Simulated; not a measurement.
# InTe (GaSe-type monolayer): the gap up the ladder of methods

Wanted: a ladder of band gaps for InTe (GaSe-type monolayer), from density functionals to G0W0.

Main program and level: unnamed code; density functionals, hybrids and G0W0, plane waves, PAW.

## (1) Set-up

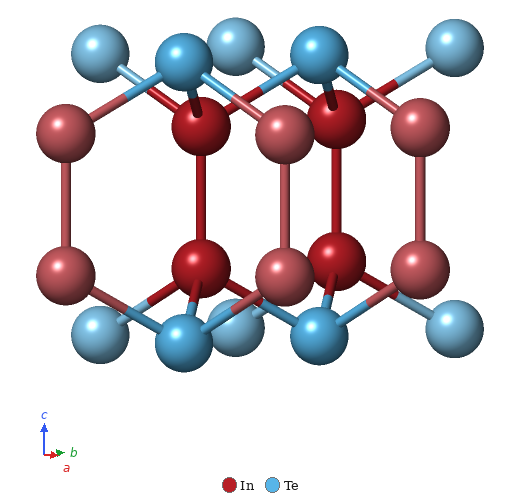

The starting structure, seen from the side, with the c axis up (indium red, tellurium blue). 1×2×1 cells are drawn. Some periodic images of atoms are drawn too.

The cell holds 4 atoms: 2 In and 2 Te. Its edges and angles: a = 4.388 Å, b = 4.388 Å, c = 34.400 Å, α = 90.0°, β = 90.0°, γ = 120.0°. Vacuum lies along c.

As a file:

```cif
data_structure
_symmetry_space_group_name_H-M 'P 1'
_symmetry_Int_Tables_number 1
_cell_length_a 4.3876
_cell_length_b 4.3876
_cell_length_c 34.4000
_cell_angle_alpha 90.000
_cell_angle_beta 90.000
_cell_angle_gamma 120.000
_cell_volume 573.52
loop_
_atom_site_label
_atom_site_type_symbol
_atom_site_fract_x
_atom_site_fract_y
_atom_site_fract_z
_atom_site_occupancy
In1 In 0.33333 0.66667 0.54102 1
In2 In 0.33333 0.66667 0.45898 1
Te3 Te 0.66667 0.33333 0.58115 1
Te4 Te 0.66667 0.33333 0.41885 1
```

The structure was relaxed with PBE. The runs that relaxed it are not among those shown. Spin-orbit coupling is left out unless a step names it. The Coulomb interaction is cut off across the vacuum.

The logs state that the PAW files were generated under PBE.

## (2) PBE on the 6×6×1 mesh

Levels along a band path and on the mesh show where this functional puts the band edges.

This step: DFT, PBE, plane waves, PAW; PAW set soft_1.

input.yaml

```yaml
crystal:
  lattice:
    - [4.387624837, 0.0, 0.0]
    - [-2.1938124185, 3.7997945711, 0.0]
    - [0.0, 0.0, 34.4]
  atoms:
    - { symbol: In, position: [0.3333333333, 0.6666666667, 0.541019175] }
    - { symbol: In, position: [0.3333333333, 0.6666666667, 0.458980825] }
    - { symbol: Te, position: [0.6666666667, 0.3333333333, 0.5811509053] }
    - { symbol: Te, position: [0.6666666667, 0.3333333333, 0.4188490947] }
  periodic: [true, true, false]
kpoints:
  mp_grid: { grid: [6, 6, 1] }
  band_path:
    path:
      - [0, 0, 0]
      - [0.5, 0, 0]
      - [0.3333333333333, 0.3333333333333, 0]
      - [0, 0, 0]
    npoints: 10
hamiltonian:
  xc: pbe
  pseudopotentials: { kind: paw, paw: { folder: soft_1 } }
scf:
  occupations: { method: fermi_dirac, width: 0.02 }
  n_extra_bands: 5
output:
  eigenvalues: true
  forces: true
  stress: true
  write_density: true
  write_potential: true
  elf: true
  volumetric_format: npy
```

On the command line:

```bash
$ dft run input.yaml --threads 3 --pin off --max-ram 92160MiB --backend cuda --events-out ev --progress --plain --runs-dir out --devices 1 --max-vram 13GiB
```

Numbers of over 12 decimals in the logs are rounded to 6 here.

Output:

```text
scf.n_extra_bands = 5 over 29 filled bands (N_el = 58.0): the run solves 34 bands
GPUs: using 1 of 1 available (devices: 1).
Engine: dft, x86_64-unknown-linux-gnu
Pseudopotentials: kind: paw
Pseudopotential: In, paw, valence charge 13, recommended cutoff 420 eV (normal), soft_1/In.paw
Pseudopotential: Te, paw, valence charge 16, recommended cutoff 420 eV (normal), soft_1/Te.paw
Functional definition: PBE
  parameter kappa = 0.804
  parameter beta = 0.066725
  exchange = pbe_x(kappa = kappa, mu = beta*pi^2/3)
  correlation = pbe_c(beta = beta)
device memory: the entry about to start is reckoned to put 6.2 GiB on a device that reports 40.6 GiB free (of which the cap on the GPU budget leaves the run 13.0 GiB)
GPU FFT provider: cuFFT
GPU libraries: cuBLAS 13.8.2, cuFFT 12.4.0, cuSOLVER 12.3.4
Crystal: 4 atoms, lattice volume = 573.519 Å³
Basis set: ecut = 420 eV, 11293 PW (Γ), exchange–correlation on 60×60×480 points (8 copies of the dense FFT grid, shifted against one another)
Bands: 34, of which v1, the nominal top of the filled ones, is band 29 counted from 1 (28 counted from 0)
Symmetry: 12 space group operations
Space group: P-6m2 (ITA 187), of the structure as read, at distance tolerance 8.3e-5 Å
k-points: 7 of 36 (time reversal used)
Non-local potential: In, projectors of the file, l = 0: 2, l = 1: 2, l = 2: 2, l = 3: 1
Non-local potential: Te, projectors of the file, l = 0: 2, l = 1: 2, l = 2: 2, l = 3: 1
PAW form: soft (Blöchl's): semilocal exchange-correlation on the pseudo side does not see the compensation charge
PAW one-centre angular grid: In, 590 points (default); XC on 64 Gauss nodes
PAW one-centre angular grid: Te, 590 points (default); XC on 64 Gauss nodes
Initial density: superposition of atomic densities (neutral atoms: chi_scale 0, normalization atom)
Initial wavefunctions: pseudopotential atomic-orbital guess
GPU buffer pool allocated for 216000 grid points (all kernels)
GPU transforms: local potential and band sums: pruned to the plane-wave sphere, on 30×30×240
Functional: x = pbe(κ = 0.804, μ = 0.219515), c = pbe(β = 0.066725)
iter 1 solved again at ethr=1.62e-3 eV; its pass at ethr=3.10e-3 eV (dr2=9.40e-1 eV) is discarded
SCF iter   1: F=—  HF=-25157.463409 eV  |F-HF|=—  |Δ(HF+E_count)|=         —  Δρ=1.03e-2  dr2=9.38e-1  ethr=1.62e-3  ⟨swp⟩=1.0  Hψ=1778  notcnv=0
preconditioner: auto → Resta (q_TF=auto, 1.862 Å⁻¹)  ε∞=1.6  [insulator: Δε(μ)=1.386 eV  Ē_g=12.430 eV  σ=0.020 eV  W_gap=1.00  n_scr=74 (ndim 8)  ℏωp=9.6 eV  f_vac=0.718  D(μ)=0.00/eV (n_scr^D=0)  ε∞_Penn≈1.6  vacuum switching on, ρ_ref=1.1e-2 e/Å³]
SCF iter   2: F=—  HF=-25157.312044 eV  |F-HF|=—  |Δ(HF+E_count)|=   1.51e-1  Δρ=5.64e-3  dr2=2.86e-1  ethr=1.62e-3  ⟨swp⟩=4.6  Hψ=506  notcnv=0
SCF iter   3: F=—  HF=-25157.309922 eV  |F-HF|=—  |Δ(HF+E_count)|=   2.12e-3  Δρ=3.03e-3  dr2=1.69e-1  ethr=4.93e-4  ⟨swp⟩=4.0  Hψ=508  notcnv=0  defer=7
SCF iter   4: F=—  HF=-25157.288264 eV  |F-HF|=—  |Δ(HF+E_count)|=   2.17e-2  Δρ=8.74e-4  dr2=4.50e-3  ethr=2.92e-4  ⟨swp⟩=3.4  Hψ=343  notcnv=0  defer=7
SCF iter   5: F=—  HF=-25157.289999 eV  |F-HF|=—  |Δ(HF+E_count)|=   1.74e-3  Δρ=2.88e-4  dr2=4.10e-4  ethr=7.76e-6  ⟨swp⟩=3.9  Hψ=609  notcnv=0  defer=7
SCF iter   6: F=—  HF=-25157.289823 eV  |F-HF|=—  |Δ(HF+E_count)|=   1.76e-4  Δρ=1.00e-4  dr2=4.05e-5  ethr=7.06e-7  ⟨swp⟩=2.1  Hψ=389  notcnv=0  defer=7
SCF iter   7: F=—  HF=-25157.290220 eV  |F-HF|=—  |Δ(HF+E_count)|=   3.98e-4  Δρ=2.14e-5  dr2=4.07e-6  ethr=6.98e-8  ⟨swp⟩=3.1  Hψ=444  notcnv=0  defer=7
SCF iter   8: F=—  HF=-25157.290221 eV  |F-HF|=—  |Δ(HF+E_count)|=   8.90e-7  Δρ=8.25e-6  dr2=3.80e-7  ethr=7.02e-9  ⟨swp⟩=3.0  Hψ=464  notcnv=0  defer=7
SCF iter   9: F=-25157.290221 eV  HF=-25157.290221 eV  |F-HF|=4.52e-9  |Δ(HF+E_count)|=   1.52e-7  Δρ=1.24e-6  dr2=9.43e-9  ethr=1.72e-10  ⟨swp⟩=23.3  Hψ=2468  notcnv=0
SCF 1 converged in 9 iterations: F = -25157.290221 eV  dr2 = 9.43e-9
[...]
device memory: the entry about to start is reckoned to put 4.2 GiB on a device that reports 33.8 GiB free (of which the cap on the GPU budget leaves the run 13.0 GiB)
NSCF: frozen V_eff on 31 k-points
SCF converged after 9 iterations
Free energy (F): -25157.290221 eV
Harris-Foulkes:  -25157.290221 eV  (|F-HF|=4.52e-9)
Internal energy: -25157.290221 eV  (E = F + TS)
E sigma→0 (E₀):  -25157.290221 eV
Fermi energy:    -4.737076 eV
--- Per-component energies (eV) ---
  E_band       = -1385.552750
  E_kinetic    = 778.201577
  E_local      = -114339.016216  (includes V_loc(G=0)·N_el)
  E_nonlocal   = 786.185636
  E_hartree    = 56558.370550
  E_xc         = -528.672833
  E_vxc        = -379.593780  (∫ρ·V_xc dr)
  E_paw        = -17761.914408  (= ΣΔE_a)
  E_vpaw       = -1348.065679  (= ΣTr[D̂ρ^β])
  E_aug_tail   = 0.000497  (compensation charges beyond the density's cutoff)
  E_ewald      = 49349.554976
  E_smearing   = -0.000000  (= −TS)
  E_closure    = -0.000000  (closes the sum)
  Σ components = -25157.290221   (vs F -25157.290221, Δ=0.00e0)
--- Forces (eV/Å), atoms counted from 1 ---
  atom   1  In     0.00000000    -0.00000000     0.00239065
  atom   2  In     0.00000000    -0.00000000    -0.00239065
  atom   3  Te    -0.00000000     0.00000000    -0.00000997
  atom   4  Te    -0.00000000     0.00000000     0.00000997
  max |Σ_I F_I| component: 8.79e-17 eV/Å
--- 2D stress c σ (N/m, compression-positive) ---
       -0.013286       0.000000       0.000000
       -0.000000      -0.013286      -0.000000
        0.000000       0.000000       0.000000
  P = ½ c Tr σ = -0.0133 N/m
--- Band table (eV; the first three rows and the last of 7) ---
  k-point 0: bands = [... 25 lower, -5.8435, -5.7345, -5.7345, -5.4569, -4.0775, -3.1982, -1.6681, -1.6681, ... 1 higher]
  k-point 1: bands = [... 25 lower, -6.7291, -6.1620, -6.0152, -5.4335, -3.2797, -2.7545, -1.7344, -1.3534, ... 1 higher]
  k-point 2: bands = [... 25 lower, -6.9599, -6.6647, -6.4717, -5.9039, -3.5349, -3.2812, -1.4542, -1.3724, ... 1 higher]
  k-point 6: bands = [... 25 lower, -7.9626, -7.0149, -6.7006, -6.5221, -3.1262, -3.0667, -1.5542, -0.9350, ... 1 higher]
```

It took 13 s on 1 × NVIDIA H100 80GB HBM3 (shared by 6 runs) with 3 threads of AMD EPYC 7R13 (Zen 3), shared host; peak memory 1.1 GiB; 7.7 s of CPU time.

Numbers from this step:

| Property | Result |
| --- | --- |
| filled bands | 29 |
| gap | 1.325 eV |
| valence top at | k = (0.067, 0.067, 0.000) |
| conduction bottom at | Γ |
| least direct gap | 1.379 eV |
| cell height | 34.4 Å |
| thickness between outer atoms | 5.583 Å |
| ionisation potential (top face) | 5.403 eV |
| electron affinity (top face) | 4.077 eV |

Over mesh and path the gap is 1.325 eV, from k = (0.067, 0.067, 0.000) to k = Γ. The least direct gap found is 1.379 eV, at k = Γ. On the 6×6×1 mesh alone the same run gives 1.356 eV, so that mesh misses an edge of PBE: 1.356 − 1.325 = +0.031 eV.

## (3) PBE+SOC on the 6×6×1 mesh

This run has two-component orbitals with spin-orbit coupling.

This step: DFT, PBE with spin-orbit coupling, plane waves, PAW; PAW set soft_1.

input.yaml, the sections that differ from step 2:

```yaml
hamiltonian:
  xc: pbe
  pseudopotentials: { kind: paw_fr, paw: { folder: soft_1 } }
scf:
  occupations: { method: fixed }
  n_extra_bands: 10
magnetization:
  noncollinear: true
  spin_orbit: true
output:
  eigenvalues: true
  forces: true
  stress: true
# crystal, kpoints: as in step 2
```

Output:

```text
[...]
GPUs: using 1 of 1 available (devices: 1).
[...]
non-collinear run that drives no moment, with spin-orbit: no starting moment large enough to seed its density (crystal.atoms[].spin), no starting occupations that ask for one, no magnetisation constraint and no magnetic field, so the semilocal B_xc is pinned to zero
[...]
GPU FFT provider: cuFFT
GPU libraries: cuBLAS 13.8.2, cuFFT 12.4.0, cuSOLVER 12.3.4
Crystal: 4 atoms, lattice volume = 573.519 Å³
Basis set: ecut = 420 eV, 11293 PW (Γ), exchange–correlation on 60×60×480 points (8 copies of the dense FFT grid, shifted against one another)
Bands: 68, of which v1, the nominal top of the filled ones, is band 58 counted from 1 (57 counted from 0)
Symmetry: 12 space group operations + 12 with time reversal
[...]
k-points: 7 of 36 (time reversal used)
[...]
atom   1  In     0.00000000    -0.00000000    -0.00433729
  atom   2  In     0.00000000    -0.00000000     0.00433729
  atom   3  Te     0.00000000     0.00000000     0.00680996
  atom   4  Te     0.00000000     0.00000000    -0.00680996
  max |Σ_I F_I| component: 7.86e-17 eV/Å
--- 2D stress c σ (N/m, compression-positive) ---
        0.040028       0.000000       0.000000
        0.000000       0.040028       0.000000
        0.000000       0.000000       0.000000
  P = ½ c Tr σ = 0.0400 N/m
--- Band table (eV; the first three rows and the last of 7) ---
  k-point 0: bands = [... 54 lower, -5.4360, -5.4360, -5.2774, -5.2774, -4.0498, -4.0498, -3.1972, -3.1972, ... 6 higher]
  k-point 1: bands = [... 54 lower, -6.0006, -6.0006, -5.3429, -5.3429, -3.2627, -3.2627, -2.7549, -2.7549, ... 6 higher]
  k-point 2: bands = [... 54 lower, -6.4957, -6.4957, -5.8285, -5.8285, -3.5280, -3.5280, -3.2661, -3.2661, ... 6 higher]
  k-point 6: bands = [... 54 lower, -6.8973, -6.5861, -6.4777, -6.4708, -3.2757, -3.0782, -3.0335, -2.9725, ... 6 higher]
  ° read free of the cell's end (the report's vacuum.weakly_bound_levels)
[key lines of the parts left out:]
SCF converged after 9 iterations
Magnetization: |M| = 0.0000 μB,  M = (+0.0000, +0.0000, +0.0000) μB
Free energy (F): -25166.559785 eV
Fermi energy:    -5.277368 eV
```

Elapsed: 15 s, on 1 × NVIDIA H100 80GB HBM3 (shared by 6 runs) with 3 threads; peak memory 1.9 GiB; 16 s of CPU time.

Numbers from this step:

```
filled bands                    : 58
gap                             : 1.222 eV
valence top at                  : k = (0.033, 0.033, 0.000)
conduction bottom at            : Γ
least direct gap                : 1.228 eV
cell height                     : 34.4 Å
thickness between outer atoms   : 5.583 Å
ionisation potential (top face) : 5.271 eV
electron affinity (top face)    : 4.050 eV
```

Over mesh and path the gap is 1.222 eV, from k = (0.033, 0.033, 0.000) to k = Γ. The least direct gap found is 1.228 eV, at k = Γ. On the 6×6×1 mesh alone the same run gives 1.228 eV, so that mesh misses an edge of PBE+SOC: 1.228 − 1.222 = +0.006 eV. PBE+SOC against PBE: 1.222 − 1.325 = −0.103 eV. Mesh, set of files and cutoff are the same, but the valence top lies at another k point, so this need not be the shift of one pair of states.

## (4) HSE06 on the 6×6×1 mesh

HSE06 mixes in a quarter of exact exchange at short range.

This step: DFT, HSE06, plane waves, PAW; PAW set soft_1.

input.yaml

```yaml
crystal:
  lattice:
    - [4.387624837, 0.0, 0.0]
    - [-2.1938124185, 3.7997945711, 0.0]
    - [0.0, 0.0, 34.4]
  atoms:
    - { symbol: In, position: [0.3333333333, 0.6666666667, 0.541019175] }
    - { symbol: In, position: [0.3333333333, 0.6666666667, 0.458980825] }
    - { symbol: Te, position: [0.6666666667, 0.3333333333, 0.5811509053] }
    - { symbol: Te, position: [0.6666666667, 0.3333333333, 0.4188490947] }
  periodic: [true, true, false]
kpoints:
  mp_grid: { grid: [6, 6, 1] }
  band_path:
    path:
      - [0.0, 0.0, 0.0]
      - [0.5, 0.0, 0.0]
      - [0.3333333333, 0.3333333333, 0.0]
      - [0.0666666667, 0.0666666667, 0.0]
    npoints: 1
hamiltonian:
  xc: hse06
  pseudopotentials: { kind: paw, paw: { folder: soft_1 } }
scf:
  occupations: { method: fixed }
  n_extra_bands: 5
  convergence: { dr2_threshold: 1.0e-10 }
output:
  eigenvalues: true
```

Output:

```text
[...]
GPUs: using 1 of 1 available (devices: 1).
[...]
davidson cushion auto → on  (no smearing: the cushion is to keep the highest requested band from converging to the state above it; pin scf.eigensolver.cushion to override)
[...]
GPU FFT provider: cuFFT
GPU libraries: cuBLAS 13.8.2, cuFFT 12.4.0, cuSOLVER 12.3.4
Crystal: 4 atoms, lattice volume = 573.519 Å³
Basis set: ecut = 420 eV, 11293 PW (Γ)
[...]
k-point 0: bands = [... 25 lower, -6.3709, -6.2521, -6.2521, -5.9050, -3.8742, -2.9799, -1.4081, -1.4081, ... 1 higher]
  k-point 1: bands = [... 25 lower, -7.3280, -6.7141, -6.5576, -5.9043, -3.0442, -2.5637, -1.4582, -1.0693, ... 1 higher]
  k-point 2: bands = [... 25 lower, -7.5973, -7.2637, -7.0596, -6.4114, -3.3304, -3.1702, -1.2263, -1.1374, ... 1 higher]
  k-point 6: bands = [... 25 lower, -8.6845, -7.6750, -7.2699, -7.1440, -2.9950, -2.8708, -1.3349, -0.6735, ... 1 higher]
  the weakly bound empty levels are not read free of the cell's end (exact_exchange)
[key lines of the parts left out:]
Free energy (F): -25174.203248 eV
Fermi energy:    -5.904296 eV
```

Elapsed: 39 s, on 1 × NVIDIA H100 80GB HBM3 (shared by 6 runs) with 3 threads; peak memory 1.7 GiB; 50 s of CPU time.

This step gave:

```
gap                             : 1.992 eV
valence top at                  : k = (0.067, 0.067, 0.000)
conduction bottom at            : Γ
least direct gap                : 2.031 eV
ionisation potential (top face) : 5.866 eV
electron affinity (top face)    : 3.874 eV
exact-exchange fraction         : 0.25
```

Over mesh and listed points the gap is 1.992 eV, from k = (0.067, 0.067, 0.000) to k = Γ. The least direct gap found is 2.031 eV, at k = Γ. On the 6×6×1 mesh alone the same run gives 2.030 eV, so that mesh misses an edge of HSE06: 2.030 − 1.992 = +0.038 eV. HSE06 against PBE: 1.992 − 1.325 = +0.667 eV, with the same mesh, files and cutoff, and both edges at the same k points.

## (5) PBE0 on the 6×6×1 mesh

PBE0 mixes in a quarter of exact exchange at all distances.

This step: DFT, PBE0, plane waves, PAW; PAW set soft_1.

input.yaml: that of step 4 with these lines changed.

```diff
@@ -21,3 +21,3 @@
 hamiltonian:
-  xc: hse06
+  xc: pbe0
   pseudopotentials: { kind: paw, paw: { folder: soft_1 } }
@@ -26,4 +26,7 @@
   n_extra_bands: 5
-  convergence: { dr2_threshold: 1.0e-10 }
 output:
   eigenvalues: true
+  write_density: true
+  write_potential: true
+  elf: true
+  volumetric_format: npy
```

Output:

```text
[...]
GPUs: using 1 of 1 available (devices: 1).
[...]
GPU FFT provider: cuFFT
GPU libraries: cuBLAS 13.8.2, cuFFT 12.4.0, cuSOLVER 12.3.4
Crystal: 4 atoms, lattice volume = 573.519 Å³
Basis set: ecut = 420 eV, 11293 PW (Γ)
Bands: 34, of which v1, the nominal top of the filled ones, is band 29 counted from 1 (28 counted from 0)
Symmetry: 12 space group operations
[...]
k-points: 7 of 36 (time reversal used)
[...]
k-point 0: bands = [... 25 lower, -6.7052, -6.5804, -6.5804, -6.2439, -3.5834, -2.6703, -1.0588, -1.0588, ... 1 higher]
  k-point 1: bands = [... 25 lower, -7.6904, -7.0562, -6.8934, -6.2406, -2.7234, -2.2399, -1.1137, -0.7125, ... 1 higher]
  k-point 2: bands = [... 25 lower, -7.9725, -7.6192, -7.4075, -6.7563, -3.0060, -2.8559, -0.8800, -0.7922, ... 1 higher]
  k-point 6: bands = [... 25 lower, -9.0803, -8.0588, -7.6284, -7.5047, -2.6761, -2.5277, -0.9854, -0.3185, ... 1 higher]
  the weakly bound empty levels are not read free of the cell's end (exact_exchange)
[key lines of the parts left out:]
Free energy (F): -25171.094834 eV
Fermi energy:    -6.240624 eV
```

Wall time 35 s (1 × NVIDIA H100 80GB HBM3 (shared by 6 runs) with 3 threads); peak memory 1.8 GiB; 51 s of CPU time.

This step gave:

```
gap                             : 2.620 eV
valence top at                  : k = (0.067, 0.067, 0.000)
conduction bottom at            : Γ
least direct gap                : 2.661 eV
ionisation potential (top face) : 6.203 eV
electron affinity (top face)    : 3.583 eV
exact-exchange fraction         : 0.25
```

Over mesh and listed points the gap is 2.620 eV, from k = (0.067, 0.067, 0.000) to k = Γ. The least direct gap found is 2.661 eV, at k = Γ. On the 6×6×1 mesh alone the same run gives 2.657 eV, so that mesh misses an edge of PBE0: 2.657 − 2.620 = +0.037 eV. PBE0 against HSE06: 2.620 − 1.992 = +0.628 eV, with the same mesh, files and cutoff, and both edges at the same k points. The program's warnings for this run: xc potential rough in thin density.

[end of part 1 of 2]

[Paths, hosts, dates, memory and timing lines, banners, echoed tables and standing remarks are left out of the program output.]

[Logs are printed without paths, hosts, clocks, repeated set-up lines and the standing remarks that a program may print on its own settings, such as how far it seeks lower states.]

[Runs of the session that timed out or met a known fault of the program may be left out.]

[Cells called generated may have been cut or substituted from an entry of the Crystallography Open Database or the Materials Project.]

[Hosts, paths, dates, database ids (printed as entryN), source tags and the programs' standing remarks are cut or masked in the printed files.]
